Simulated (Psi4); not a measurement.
**Property calculation, with input and output: SiH$_{2}$**

The run: property calculation of SiH$_{2}$. Method and program: CISD/cc-pVDZ-F12, RHF (Psi4 1.11).

The geometry comes from this level: PBE0-D4/def2-TZVP.

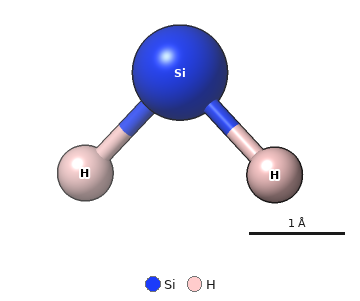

Fig. 1: The structure (ball-and-stick view, seen at a tilt). Bond lengths as drawn: H–Si 1.53 Å.

Input (calc.py)
```python
import psi4

psi4.set_memory('1600 MB')
psi4.set_num_threads(1)
psi4.core.set_output_file('output.dat', False)

with open('h2si.xyz') as f:
    atoms = ''.join(f.readlines()[2:])
mol = psi4.geometry('0 1\n' + atoms + 'symmetry c1\nno_reorient\nno_com')

psi4.set_options(dict(scf_type='pk', freeze_core=True, num_roots=4, calc_s_squared=True, opdm=True, scf_initial_accelerator='ediis'))

energy_value, wavefunction = psi4.energy('cisd/cc-pVDZ-F12', molecule=mol, return_wfn=True)
psi4.oeprop(wavefunction, 'QUADRUPOLE', 'MULLIKEN_CHARGES', 'WIBERG_LOWDIN_INDICES', title='CISD')
print('E =', round(energy_value, 9))
for k, v in sorted(psi4.core.scalar_variables().items()):
    print(f'{k:45s} {v:18.10f}')
```

File h2si.xyz
```
3
H2Si
Si    -0.491200     0.468600    -0.213600
H      0.840300     0.578600     0.522500
H     -0.349100    -1.047200    -0.308900
```

Hardware: 1 thread of AMD EPYC (Zen 5), 16 GiB of memory available, shared host.

Run as:
```bash
python calc.py
```

Log
```
=> Loading Basis Set <=

    Name: CC-PVDZ-F12
    Role: ORBITAL
    Keyword: BASIS

         ---------------------------------------------------------
                                   SCF
                              RHF Reference
                        1 Threads,   1525 MiB Core
         ---------------------------------------------------------

  ==> Geometry <==

    Molecular point group: c1
    Full point group: C1

    Geometry (in Angstrom), charge = 0, multiplicity = 1:

       Center              X                  Y                   Z               Mass
    ------------   -----------------  -----------------  -----------------  -----------------
         SI          -0.491200000000     0.468600000000    -0.213600000000    27.976926534650
         H            0.840300000000     0.578600000000     0.522500000000     1.007825032230
         H           -0.349100000000    -1.047200000000    -0.308900000000     1.007825032230

  Running in c1 symmetry.

  Rotational constants: A =      7.04414  B =      1.16862  C =      1.00234 [cm^-1]
  Rotational constants: A = 211177.93973  B =  35034.42151  C =  30049.25064 [MHz]
  Nuclear repulsion =    9.956246036569164

  Charge       = 0
  Multiplicity = 1
  Electrons    = 16
  Nalpha       = 8
  Nbeta        = 8

  ==> Algorithm <==

  SCF Algorithm Type is PK.
  DIIS enabled.
  MOM disabled.
  Fractional occupation disabled.
  Guess Type is SAD.
  Energy threshold   = 1.00e-08
  Density threshold  = 1.00e-08
  Integral threshold = 1.00e-12

  ==> Primary Basis <==

  Basis Set: CC-PVDZ-F12
    Blend: CC-PVDZ-F12
    Number of shells: 25
    Number of basis functions: 57
    Number of Cartesian functions: 60
    Spherical Harmonics?: true
    Max angular momentum: 2

  ==> Integral Setup <==

  Using in-core PK algorithm.
   Calculation information:
      Number of atoms:                   3
      Number of AO shells:              25
      Number of primitives:             79
      Number of atomic orbitals:        60
      Number of basis functions:        57

      Integral cutoff                 1.00e-12
      Number of threads:                 1

  Performing in-core PK
  Using 2734062 doubles for integral storage.
  We computed 52975 shell quartets total.
  Whereas there are 52975 unique shell quartets.

  ==> DiskJK: Disk-Based J/K Matrices <==

    J tasked:                  Yes
    K tasked:                  Yes
    wK tasked:                  No
    Memory [MiB]:             1144
    Schwarz Cutoff:          1E-12

  Minimum eigenvalue in the overlap matrix is 5.4899737822E-03.
  Reciprocal condition number of the overlap matrix is 1.0604629477E-03.
    Using symmetric orthogonalization.

  ==> Pre-Iterations <==

  SCF Guess: Superposition of Atomic Densities via on-the-fly atomic UHF (no occupation information).

   -------------------------
    Irrep   Nso     Nmo
   -------------------------
     A         57      57
   -------------------------
    Total      57      57
   -------------------------

  ==> Iterations <==

                        Total Energy        Delta E     RMS |[F,P]|

   @RHF iter SAD:  -289.44994875361164   -2.89450e+02   0.00000e+00
   @RHF iter   1:  -290.02209056507598   -5.72142e-01   2.36255e-03 DIIS/EDIIS
   @RHF iter   2:  -290.03006133704838   -7.97077e-03   5.72550e-04 DIIS/EDIIS
   @RHF iter   3:  -290.03089526574109   -8.33929e-04   1.73506e-04 DIIS/EDIIS
   @RHF iter   4:  -290.03109974130626   -2.04476e-04   2.97849e-05 DIIS
   @RHF iter   5:  -290.03110597960728   -6.23830e-06   3.91396e-06 DIIS
   @RHF iter   6:  -290.03110604351548   -6.39082e-08   7.63172e-07 DIIS
   @RHF iter   7:  -290.03110604644644   -2.93096e-09   1.08037e-07 DIIS
   @RHF iter   8:  -290.03110604649521   -4.87717e-11   1.19099e-08 DIIS
   @RHF iter   9:  -290.03110604649601   -7.95808e-13   2.04588e-09 DIIS
  Energy and wave function converged.

  ==> Post-Iterations <==

    Orbital Energies [Eh]
    ---------------------

    Doubly Occupied:

       1A    -68.800867     2A     -6.146423     3A     -4.249525
       4A     -4.247733     5A     -4.246947     6A     -0.673410
       7A     -0.456097     8A     -0.339935

    Virtual:

       9A     -0.003210    10A      0.061499    11A      0.065828
      12A      0.070927    13A      0.083557    14A      0.146004
      15A      0.196988    16A      0.360520    17A      0.363325
      18A      0.374953    19A      0.378302    20A      0.386558
      21A      0.427295    22A      0.447069    23A      0.459071
      24A      0.493407    25A      0.639180    26A      0.689258
      27A      0.766048    28A      0.823663    29A      0.849136
      30A      0.873213    31A      1.044932    32A      1.153916
      33A      1.307637    34A      1.317193    35A      1.345422
      36A      1.391332    37A      1.459565    38A      1.473607
      39A      1.521131    40A      1.579060    41A      2.744106
      42A      2.966900    43A      3.064798    44A      3.082551
      45A      3.097305    46A      3.132105    47A      3.230958
      48A      3.298312    49A      3.376714    50A      5.670241
      51A      5.676522    52A      5.705493    53A      5.771480
      54A      5.929540    55A     16.588318    56A     16.596454
      57A     16.598019

    Final Occupation by Irrep:
              A
    DOCC [     8 ]
    NA   [     8 ]
    NB   [     8 ]

  @RHF Final Energy:  -290.03110604649601

   => Energetics <=

    Nuclear Repulsion Energy =              9.9562460365691638
    One-Electron Energy =                -421.6528257089692602
    Two-Electron Energy =                 121.6654736259040703
    Total Energy =                       -290.0311060464960065

Computation Completed

Properties will be evaluated at   0.000000,   0.000000,   0.000000 [a0]

Properties computed using the SCF density matrix

 Multipole Moments:

 ------------------------------------------------------------------------------------
     Multipole            Electronic (a.u.)      Nuclear  (a.u.)        Total (a.u.)
 ------------------------------------------------------------------------------------

 L = 1.  Multiply by 2.5417464519 to convert [e a0] to [Debye]
 Dipole X            :         12.1292635          -12.0670351            0.0622283
 Dipole Y            :        -11.5711683           11.5118336           -0.0593346
 Dipole Z            :          5.2744551           -5.2473915            0.0270636
 Magnitude           :                                                    0.0901410

 ------------------------------------------------------------------------------------

	total time  =          0 seconds =       0.00 minutes
 MINTS: Wrapper to libmints.

   Calculation information:
      Number of threads:                 1
      Number of atoms:                   3
      Number of AO shells:              25
      Number of SO shells:              25
      Number of primitives:             79
      Number of atomic orbitals:        60
      Number of basis functions:        57

      Number of irreps:                  1
      Integral cutoff                 1.00e-12
      Number of functions per irrep: [  57 ]

 OEINTS: Overlap, kinetic, potential, dipole, and quadrupole integrals
         stored in file 35.

      Computing two-electron integrals...done
      Computed 1098518 non-zero two-electron integrals.
        Stored in file 33.

        ==> Transform all two-electron integrals <==

	Presorting SO-basis two-electron integrals.
	Sorting File: SO Ints (nn|nn) nbuckets = 1
	Constructing frozen core operators
	Starting first half-transformation.
	Sorting half-transformed integrals.
	First half integral transformation complete.
	Starting second half-transformation.
	Two-electron integral transformation complete.

	total time  =          0 seconds =       0.00 minutes

        **********************************************************
        *                                                        *
        *                   CCSD Integral Sort                   *
        *                                                        *
        **********************************************************

        CC integral sort will use                     68.69 mb

        Number of (ab|cd) temporary files:                2
        Number of (ab|ci) temporary files:                3
        Starting temporary file number:                 270

        Initial sort........done.

        Sort (IJ|KL)........done.
        Sort (IJ|KA) 1/2....done.
        Sort (IJ|KA) 2/2....done.
        Sort (IA|JB)........done.
        Sort (IJ|AB)........done.
        Sort (IA|BC) 1/3....done.
        Sort (IA|BC) 2/3....done.
        Sort (IA|BC) 3/3....done.
        Sort (AB|CD) 1/2....done.
        Sort (AB|CD) 2/2....done.

	total time  =          0 seconds =       0.00 minutes

        *******************************************************
        *                                                     *
        *                        CISD                         *
        *      Singles Doubles Configuration Interaction      *
        *                                                     *
        *                                                     *
        *******************************************************

  ==> Input parameters <==

        Freeze core orbitals?                 yes
        Use frozen natural orbitals?           no
        r_convergence:                  1.000e-07
        e_convergence:                  1.000e-06
        Number of DIIS vectors:                 8
        Number of frozen core orbitals:         5
        Number of active occupied orbitals:     3
        Number of active virtual orbitals:     49
        Number of frozen virtual orbitals:      0

  ==> Memory <==

        available memory =                           1525.88 mb
        minimum memory requirements for QCISD =         0.54 mb
        (T) algorithm:                                  0.34 mb (low-memory)
        memory requirements for QCISD(T) =              0.34 mb

  ==> Define tiling <==

        v(ab,cd) diagrams will be evaluated in   1 blocks.
        v(ab,ci) diagrams will be evaluated in   1 blocks over ov2.
        v(ab,ci) diagrams will be evaluated in   1 blocks over ov.

  Allocate cpu memory (    11.98 mb).....done.
  Initialize cpu memory..................done.

  Begin CISD iterations

   Iter  DIIS          Energy       d(Energy)          |d(T)|     time
      0   0 1   -0.0985852134   -0.0985852134    0.2147323045        0
      1   1 1   -0.1143562660   -0.0157710526    0.0486550938        0
      2   2 1   -0.1199990354   -0.0056427694    0.0208741192        0
      3   3 1   -0.1211522202   -0.0011531848    0.0062040616        0
      4   4 1   -0.1212518556   -0.0000996354    0.0022364392        0
      5   5 1   -0.1212646245   -0.0000127689    0.0006995359        0
      6   6 1   -0.1212659204   -0.0000012958    0.0002291138        0
      7   7 1   -0.1212660672   -0.0000001468    0.0000786055        0
      8   8 1   -0.1212660859   -0.0000000187    0.0000227014        0
      9   8 2   -0.1212660875   -0.0000000016    0.0000068101        0
     10   8 3   -0.1212660876   -0.0000000001    0.0000019682        0
     11   8 4   -0.1212660876   -0.0000000000    0.0000005711        0
     12   8 5   -0.1212660876   -0.0000000000    0.0000001467        0
     13   8 6   -0.1212660876   -0.0000000000    0.0000000419        1

  CISD iterations converged!

  CISD variational energy:      -0.121266087623
  CISD transition energy:       -0.121266086901

        OS SCS-MP2 correlation energy:          -0.105719124722
        SS SCS-MP2 correlation energy:          -0.003495314274
        SCS-MP2 correlation energy:             -0.109214438996
      * SCS-MP2 total energy:                 -290.140320485492

        OS MP2 correlation energy:              -0.088099270602
        SS MP2 correlation energy:              -0.010485942821
        MP2 correlation energy:                 -0.098585213423
      * MP2 total energy:                     -290.129691259919

        OS CISD correlation energy:             -0.110137309813
        SS CISD correlation energy:             -0.011128777088
        CISD correlation energy:                -0.121266087623
      * CISD total energy:                    -290.152372134119

  Total time for CISD iterations:       0.05 s (user)
                                        0.04 s (system)
                                           1 s (total)

  Time per iteration:                   0.00 s (user)
                                        0.00 s (system)
                                        0.08 s (total)

	total time  =          1 seconds =       0.02 minutes

Properties will be evaluated at   0.000000,   0.000000,   0.000000 [a0]

Properties computed using the CISD density matrix

 Multipole Moments:

 ------------------------------------------------------------------------------------
     Multipole            Electronic (a.u.)      Nuclear  (a.u.)        Total (a.u.)
 ------------------------------------------------------------------------------------

 L = 1.  Multiply by 2.5417464519 to convert [e a0] to [Debye]
 Dipole X            :         12.0898706          -12.0670351            0.0228354
 Dipole Y            :        -11.5335914           11.5118336           -0.0217578
 Dipole Z            :          5.2573246           -5.2473915            0.0099331
 Magnitude           :                                                    0.0330685

 L = 2.  Multiply by 1.3450342976 to convert [e a0^2] to [Debye ang]
 Quadrupole XX       :        -27.2895210           15.0193954          -12.2701256
 Quadrupole XY       :          9.2944331           -8.4658998            0.8285333
 Quadrupole XZ       :         -8.7484744            7.1984747           -1.5499997
 Quadrupole YY       :        -28.9375724           16.0898227          -12.8477497
 Quadrupole YZ       :          2.8095004           -2.7693710            0.0401294
 Quadrupole ZZ       :        -13.6787980            3.5966869          -10.0821112
 Traceless XX        :         -3.9875572            3.4507604           -0.5367968
 Traceless YY        :         -5.6356086            4.5211877           -1.1144208
 Traceless ZZ        :          9.6231658           -7.9719481            1.6512176

 ------------------------------------------------------------------------------------
  Mulliken Charges: (a.u.)
   Center  Symbol    Alpha    Beta     Spin     Total
       1    SI     6.78917  6.78917  0.00000  0.42165
       2     H     0.60541  0.60541  0.00000 -0.21083
       3     H     0.60541  0.60541  0.00000 -0.21083

   Total alpha =  8.00000, Total beta =  8.00000, Total charge = -0.00000

  Wiberg Bond Indices using Orthogonal Lowdin Orbitals:

  Irrep: 1 Size: 3 x 3

                 1                   2                   3

    1     0.00000000000000     1.07961712455994     1.07960251958996
    2     1.07961712455994     0.00000000000000     0.06109905189750
    3     1.07960251958996     0.06109905189750     0.00000000000000

  Atomic Valences:

 #  #
 Irrep: 1
      1:    2.159219644149900
      2:    1.140716176457444
      3:    1.140701571487460
```

Standard output
```
E = -290.152372134
CISD CORRELATION ENERGY                            -0.1212660876
CISD OPPOSITE-SPIN CORRELATION ENERGY              -0.1101373098
CISD SAME-SPIN CORRELATION ENERGY                  -0.0111287771
CISD TOTAL ENERGY                                -290.1523721341
CURRENT CORRELATION ENERGY                         -0.1212660876
CURRENT ENERGY                                   -290.1523721341
CURRENT REFERENCE ENERGY                         -290.0311060465
DD SOLVATION ENERGY                                 0.0000000000
HF KINETIC ENERGY                                 290.0133582586
HF POTENTIAL ENERGY                              -580.0444643051
HF TOTAL ENERGY                                  -290.0311060465
HF VIRIAL RATIO                                     2.0000611964
MP2 CORRELATION ENERGY                             -0.0985852134
MP2 DOUBLES ENERGY                                 -0.0985852134
MP2 OPPOSITE-SPIN CORRELATION ENERGY               -0.0880992706
MP2 SAME-SPIN CORRELATION ENERGY                   -0.0104859428
MP2 SINGLES ENERGY                                  0.0000000000
MP2 TOTAL ENERGY                                 -290.1296912599
NUCLEAR REPULSION ENERGY                            9.9562460366
ONE-ELECTRON ENERGY                              -421.6528257090
PCM POLARIZATION ENERGY                             0.0000000000
PE ENERGY                                           0.0000000000
SCF ITERATION ENERGY                             -290.0311060465
SCF ITERATIONS                                      9.0000000000
SCF TOTAL ENERGY                                 -290.0311060465
TWO-ELECTRON ENERGY                               121.6654736259
```

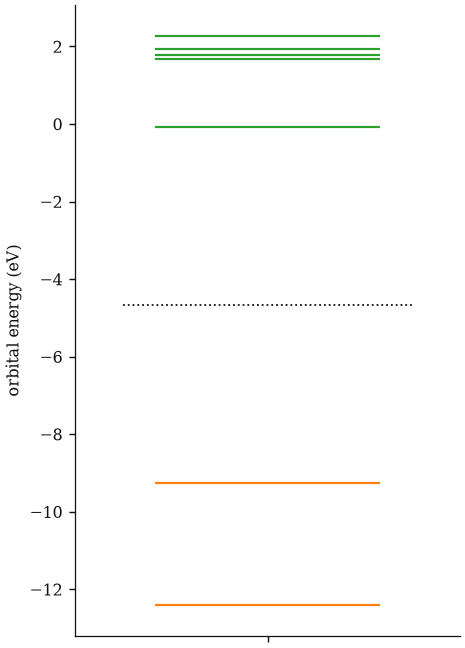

Fig. 2: Orbital energies near the frontier (SCF reference); the dotted line parts filled from empty levels, and levels within 0.02 eV of each other stand side by side. Highest filled −9.25 eV, lowest empty −0.09 eV, 9.16 eV apart.

Key numbers

```csv
quantity,value
outcome,converged
total energy,−290.152372 hartree
SCF energy,−290.031106 hartree
MP2 energy,−290.129691 hartree
correlation energy,−0.121266 hartree
basis functions,57
HOMO of the SCF reference,−9.25 eV
LUMO of the SCF reference,−0.09 eV
wall time,2.6 s
peak memory,0.39 GiB
```

Notes

Settings chosen away from the usual ones: scf_initial_accelerator set to ediis.
